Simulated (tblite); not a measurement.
**C4H8O3Si: geometry relaxation**

The run: geometry relaxation of C4H8O3Si. Method and program: GFN2-xTB geometry optimisation, gas phase (tblite 0.8.0).

It belongs to a series of runs on one base structure; here: H2 added to a C-C multiple bond.

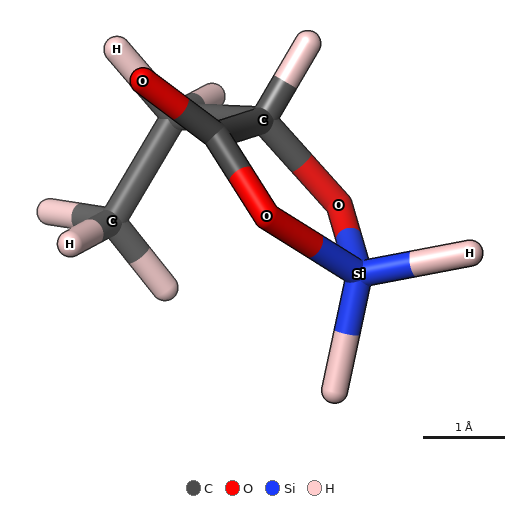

Figure 1. The input geometry (stick view, seen at a tilt). Bond lengths as drawn: C–C 1.52 to 1.55 Å, C–H 1.09 to 1.11 Å, C–O 1.22 to 1.44 Å, H–Si 1.48 Å and O–Si 1.65 to 1.67 Å.

**Key numbers**

```tsv
quantity	value
outcome	converged
total energy	−726.3968 eV
hardware	1 CPU thread, shared host
wall time	0.52 s
peak memory	0.18 GiB
```

**The input**
```
{"job": {"kind": "relax", "xc": "GFN2-xTB", "basis": "xTB"}, "charge": 0, "multiplicity": 1}
C     -1.723800    -0.252900    -0.773100
C     -1.319300     0.510200     0.473600
C      0.204300     0.507500     0.738900
O      0.889600     1.090200    -0.389400
Si     2.169900     0.081800    -0.752400
O      1.835900    -1.166300     0.274500
C      0.745800    -0.896300     1.037400
O      0.292700    -1.674700     1.867200
H     -2.816100    -0.220500    -0.881600
H     -1.436900    -1.302500    -0.719400
H     -1.296800     0.192900    -1.672400
H     -1.661300     1.539000     0.380300
H     -1.839100     0.076600     1.357400
H      0.419300     1.134800     1.609100
H      2.080100    -0.348100    -2.167400
H      3.448100     0.737300    -0.394100
```

The first line tells a small driver script what to run in tblite; the rest is the geometry in Å.

Run as:
```bash
OMP_NUM_THREADS=1 python <driver script> task.json out
```

**The program's output**
```
step      E/eV     max force
  0    -726.15169    2.704
  1    -726.25210    3.364
  2    -726.33035    0.579
  3    -726.34674    0.354
  4    -726.35488    0.162
  5    -726.35692    0.151
  6    -726.36148    0.186
  7    -726.36445    0.192
  8    -726.36682    0.107
  9    -726.36807    0.079
 10    -726.36911    0.078
 11    -726.36995    0.081
 12    -726.37073    0.068
 13    -726.37144    0.065
 14    -726.37217    0.074
 15    -726.37299    0.090
 16    -726.37388    0.096
 17    -726.37481    0.080
 18    -726.37580    0.072
 19    -726.37684    0.083
 20    -726.37796    0.088
 21    -726.37923    0.088
 22    -726.38066    0.110
 23    -726.38214    0.096
 24    -726.38343    0.085
 25    -726.38436    0.080
 26    -726.38499    0.061
 27    -726.38552    0.055
 28    -726.38620    0.062
 29    -726.38712    0.090
 30    -726.38825    0.093
 31    -726.38938    0.096
 32    -726.39037    0.073
 33    -726.39124    0.077
 34    -726.39206    0.082
 35    -726.39287    0.087
 36    -726.39362    0.084
 37    -726.39424    0.058
 38    -726.39477    0.058
 39    -726.39518    0.047
 40    -726.39548    0.044
 41    -726.39570    0.035
 42    -726.39591    0.033
 43    -726.39612    0.033
 44    -726.39632    0.028
 45    -726.39648    0.028
 46    -726.39658    0.026
 47    -726.39666    0.023
 48    -726.39672    0.018
 49    -726.39675    0.010
```

**Trajectory as extended XYZ (Å, eV, eV/Å), 7 of the 50 frames kept, from step=0 to step=49**
```
16
Properties=species:S:1:pos:R:3:forces:R:3 step=0 energy=-726.15169
C    -1.7238   -0.2529   -0.7731   -0.3750  -0.1550  -0.3000
C    -1.3193    0.5102    0.4736   -0.1000  -0.2660   0.6720
C     0.2043    0.5075    0.7389   -0.4760   0.2850  -0.7020
O     0.8896    1.0902   -0.3894    0.5770  -1.7360   0.9710
Si    2.1699    0.0818   -0.7524    0.1200   1.0260  -0.9660
O     1.8359   -1.1663    0.2745   -0.9730   0.3910   0.5570
C     0.7458   -0.8963    1.0374   -0.2990  -1.2850   1.0050
O     0.2927   -1.6747    1.8672    0.9920   1.7170  -1.8380
H    -2.8161   -0.2205   -0.8816    0.2810   0.0150   0.0580
H    -1.4369   -1.3025   -0.7194    0.1010   0.0790   0.0360
H    -1.2968    0.1929   -1.6724    0.0850  -0.0550   0.1480
H    -1.6613    1.5390    0.3803    0.1260   0.1490  -0.0100
H    -1.8391    0.0766    1.3574    0.4650   0.1470  -0.4190
H     0.4193    1.1348    1.6091   -0.0140  -0.0080   0.1130
H     2.0801   -0.3481   -2.1674   -0.0690   0.0280   0.6350
H     3.4481    0.7373   -0.3941   -0.4400  -0.3340   0.0390
16
Properties=species:S:1:pos:R:3:forces:R:3 step=8 energy=-726.36682
C    -1.7313   -0.2588   -0.7760    0.0510   0.0200   0.0300
C    -1.3280    0.5120    0.4753    0.0300   0.0020  -0.0150
C     0.1797    0.5129    0.7261    0.0460   0.0310  -0.0050
O     0.9022    1.0444   -0.3549    0.0810   0.0360  -0.0020
Si    2.1738    0.1150   -0.7855   -0.0310   0.0900  -0.0490
O     1.8103   -1.1221    0.2638    0.0120  -0.0330  -0.0380
C     0.7416   -0.8787    1.0153    0.0400  -0.0050  -0.0090
O     0.3145   -1.6434    1.8260   -0.0650  -0.0320   0.0280
H    -2.8134   -0.2255   -0.8860    0.0490  -0.0280  -0.0370
H    -1.4181   -1.2988   -0.7085   -0.0120   0.0120   0.0280
H    -1.2745    0.1875   -1.6562   -0.0060  -0.0080  -0.0080
H    -1.6478    1.5528    0.3835   -0.0540  -0.0590   0.0240
H    -1.7928    0.0668    1.3558   -0.0410   0.0230   0.0120
H     0.3875    1.1206    1.6203   -0.0020   0.0080  -0.0290
H     2.0511   -0.3788   -2.1452   -0.0390   0.0030   0.0780
H     3.4376    0.7030   -0.3653   -0.0570  -0.0600  -0.0070
16
Properties=species:S:1:pos:R:3:forces:R:3 step=16 energy=-726.37388
C    -1.7129   -0.2640   -0.7752    0.0170   0.0120   0.0290
C    -1.3244    0.5129    0.4770    0.0060   0.0240  -0.0050
C     0.1843    0.5280    0.7318    0.0180   0.0320  -0.0010
O     0.9166    1.0753   -0.3352    0.0320  -0.0190  -0.0490
Si    2.1620    0.1253   -0.7917    0.0100   0.0370  -0.0470
O     1.7970   -1.1223    0.2427   -0.0310   0.0080   0.0010
C     0.7396   -0.8709    1.0032   -0.0200  -0.0170   0.0390
O     0.3035   -1.6394    1.8058   -0.0620  -0.0440   0.0580
H    -2.7927   -0.2373   -0.9025    0.0110  -0.0110   0.0030
H    -1.4024   -1.3033   -0.6906    0.0240   0.0150  -0.0210
H    -1.2544    0.1793   -1.6568    0.0370  -0.0360   0.0270
H    -1.6704    1.5445    0.3928    0.0140   0.0150  -0.0290
H    -1.7894    0.0668    1.3575    0.0020  -0.0400  -0.0010
H     0.3887    1.1327    1.6265   -0.0280  -0.0140   0.0370
H     2.0106   -0.3922   -2.1376   -0.0170   0.0490   0.0040
H     3.4365    0.6736   -0.3590   -0.0130  -0.0110  -0.0460
16
Properties=species:S:1:pos:R:3:forces:R:3 step=24 energy=-726.38343
C    -1.6582   -0.2762   -0.7687    0.0080  -0.0320  -0.0320
C    -1.3136    0.5216    0.4812   -0.0520  -0.0140  -0.0280
C     0.1884    0.5571    0.7600   -0.0220   0.0500  -0.0140
O     0.9327    1.1117   -0.2932    0.0570  -0.0040  -0.0240
Si    2.1286    0.1262   -0.8025   -0.0020   0.0120  -0.0380
O     1.7407   -1.1280    0.2187    0.0230  -0.0240   0.0290
C     0.7076   -0.8582    1.0059   -0.0030   0.0020  -0.0180
O     0.2433   -1.6282    1.7916    0.0430  -0.0510   0.0510
H    -2.7336   -0.2643   -0.9251   -0.0100   0.0120  -0.0360
H    -1.3422   -1.3107   -0.6632    0.0270  -0.0420   0.0290
H    -1.1714    0.1463   -1.6436    0.0040   0.0470  -0.0210
H    -1.6909    1.5409    0.3848    0.0470   0.0130   0.0060
H    -1.7764    0.0520    1.3491   -0.0530   0.0270   0.0610
H     0.3779    1.1513    1.6631   -0.0120  -0.0040   0.0430
H     1.9201   -0.3513   -2.1558   -0.0190   0.0270   0.0040
H     3.4395    0.6187   -0.4138   -0.0380  -0.0180  -0.0120
16
Properties=species:S:1:pos:R:3:forces:R:3 step=33 energy=-726.39124
C    -1.6169   -0.2883   -0.7697    0.0150  -0.0040  -0.0430
C    -1.3159    0.5272    0.4807   -0.0170   0.0010  -0.0250
C     0.1827    0.5616    0.7903   -0.0030   0.0200   0.0010
O     0.9441    1.1306   -0.2433    0.0010   0.0110  -0.0260
Si    2.0892    0.1217   -0.8195    0.0050   0.0310   0.0040
O     1.7125   -1.1326    0.2071   -0.0020  -0.0170  -0.0320
C     0.7009   -0.8574    1.0212    0.0000  -0.0280  -0.0220
O     0.2541   -1.6305    1.8142    0.0280  -0.0130   0.0460
H    -2.6826   -0.2948   -0.9826   -0.0240   0.0160   0.0680
H    -1.2855   -1.3163   -0.6415   -0.0100  -0.0180   0.0080
H    -1.1060    0.1390   -1.6283    0.0450   0.0170  -0.0400
H    -1.6749    1.5503    0.3603    0.0100   0.0140  -0.0340
H    -1.8073    0.0863    1.3492   -0.0200  -0.0230  -0.0040
H     0.3494    1.1467    1.7028    0.0200  -0.0030   0.0420
H     1.8216   -0.2993   -2.1843   -0.0190  -0.0020   0.0750
H     3.4270    0.5648   -0.4681   -0.0280  -0.0020  -0.0160
16
Properties=species:S:1:pos:R:3:forces:R:3 step=41 energy=-726.39570
C    -1.5859   -0.2935   -0.7769   -0.0090  -0.0060  -0.0120
C    -1.3124    0.5321    0.4729   -0.0030   0.0000  -0.0070
C     0.1794    0.5614    0.8136    0.0040   0.0060   0.0150
O     0.9464    1.1474   -0.2068    0.0170   0.0050   0.0210
Si    2.0606    0.1294   -0.8227   -0.0010   0.0050  -0.0170
O     1.6834   -1.1385    0.1846    0.0200  -0.0230  -0.0060
C     0.7001   -0.8603    1.0308    0.0130  -0.0150  -0.0070
O     0.2854   -1.6309    1.8436   -0.0170   0.0150   0.0200
H    -2.6501   -0.3019   -0.9960   -0.0210   0.0070  -0.0060
H    -1.2567   -1.3204   -0.6334   -0.0050  -0.0100  -0.0070
H    -1.0605    0.1298   -1.6301   -0.0040  -0.0110  -0.0180
H    -1.6587    1.5564    0.3263    0.0130   0.0090  -0.0010
H    -1.8359    0.1042    1.3291    0.0120  -0.0090   0.0060
H     0.3385    1.1315    1.7366   -0.0090   0.0170   0.0290
H     1.7435   -0.2752   -2.1787   -0.0040  -0.0080  -0.0130
H     3.4153    0.5374   -0.5042   -0.0080   0.0180   0.0040
16
Properties=species:S:1:pos:R:3:forces:R:3 step=49 energy=-726.39675
C    -1.5846   -0.2947   -0.7819    0.0000  -0.0040   0.0020
C    -1.3071    0.5309    0.4682   -0.0040   0.0020  -0.0050
C     0.1828    0.5607    0.8210   -0.0070   0.0030  -0.0010
O     0.9564    1.1522   -0.1908    0.0000   0.0030   0.0030
Si    2.0551    0.1287   -0.8248    0.0010   0.0040   0.0020
O     1.6789   -1.1426    0.1803    0.0060  -0.0050   0.0050
C     0.7040   -0.8607    1.0356   -0.0040  -0.0060  -0.0040
O     0.2928   -1.6268    1.8546    0.0040  -0.0060   0.0030
H    -2.6501   -0.2971   -0.9976    0.0010   0.0060  -0.0030
H    -1.2614   -1.3235   -0.6382   -0.0050  -0.0080  -0.0010
H    -1.0599    0.1223   -1.6391   -0.0030   0.0010   0.0050
H    -1.6475    1.5571    0.3195    0.0000   0.0030   0.0010
H    -1.8353    0.1055    1.3231    0.0070  -0.0010  -0.0030
H     0.3308    1.1279    1.7485   -0.0030   0.0070   0.0000
H     1.7295   -0.2756   -2.1798   -0.0020   0.0000   0.0040
H     3.4079    0.5446   -0.5099    0.0070   0.0000  -0.0070
```

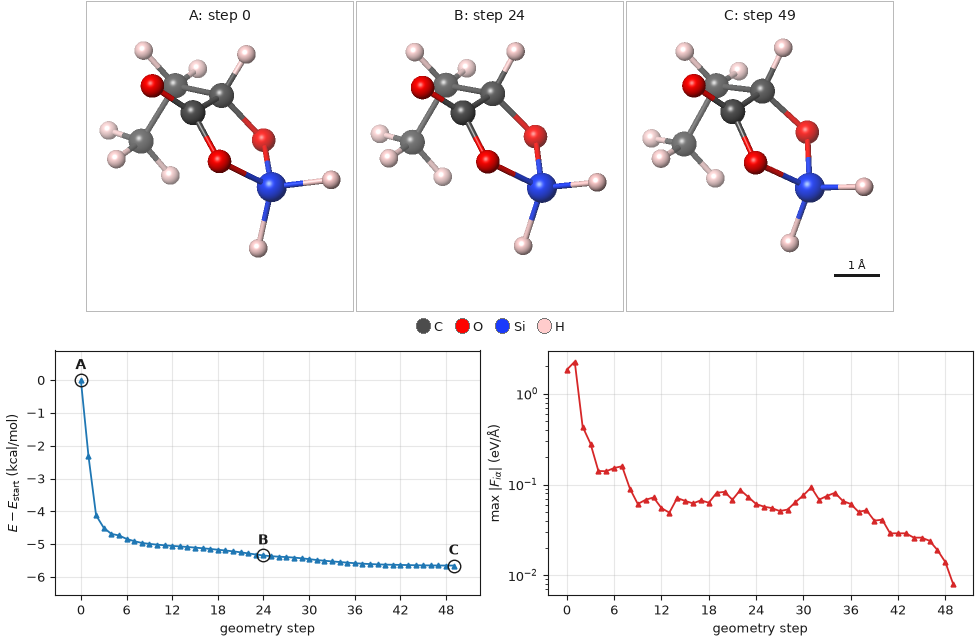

Figure 2. Frames of the relaxation (ball-and-stick view, seen at a tilt) above the curves, on which the letters mark them (steps are counted from 0).

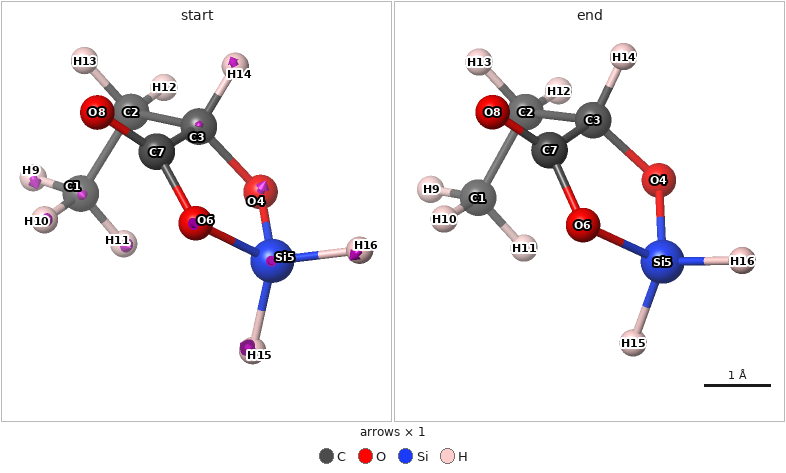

Figure 3. Before (left) and after (right) the relaxation, at one scale (ball-and-stick view, seen at a tilt). The pink arrows give the displacements, at true length. The atom that moves furthest after the best rigid fit is H15 (0.36 Å). Largest moves by element: H 0.36 Å, O 0.22 Å, C 0.15 Å, Si 0.14 Å. Among the contacts that change: O4–Si5 1.670 → 1.630 Å, C3–O4 1.443 → 1.404 Å, Si5–H15 1.482 → 1.451 Å, O6–C7 1.358 → 1.327 Å. Among the angles that change: C3–O4–Si5 106.9° → 112.8°, H15–Si5–H16 114.3° → 119.5°, O4–Si5–O6 99.6° → 95.3°. After 49 geometry steps the energy has fallen by 5.65 kcal/mol. Largest force component: 1.8 eV/Å at the start, 0.008 eV/Å at the end. (Atoms are counted from 1 in the order of the input.)

Hardware: one thread of Arm Neoverse N1. The machine was shared with other jobs.
